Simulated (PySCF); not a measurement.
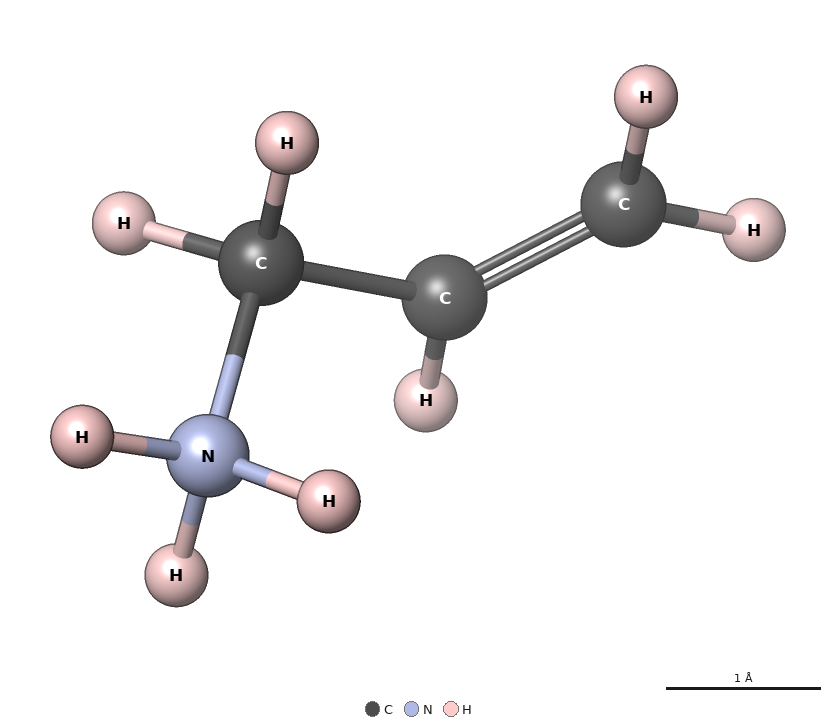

Distant atoms are faded towards the background colour. The species has charge +1 and is a spin singlet. Computed geometry: PBE0-D3(BJ)/def2-SVP optimisation. No frequency run is at hand to confirm it as a minimum. Masses are those of the most abundant isotopes; constants are for the rigid equilibrium geometry.

Question: Classify the rotor and give the rotational constants (GHz).

Answer: An asymmetric top (C1): A = 21.4, B = 4.14, C = 4.07 GHz. Ray's parameter κ is −0.99, close to the prolate limit.

Cost: the PBE0-D3(BJ)/def2-SVP geometry optimisation behind this (12 atoms in its input) took 12 s of wall time on one thread (processor not recorded).
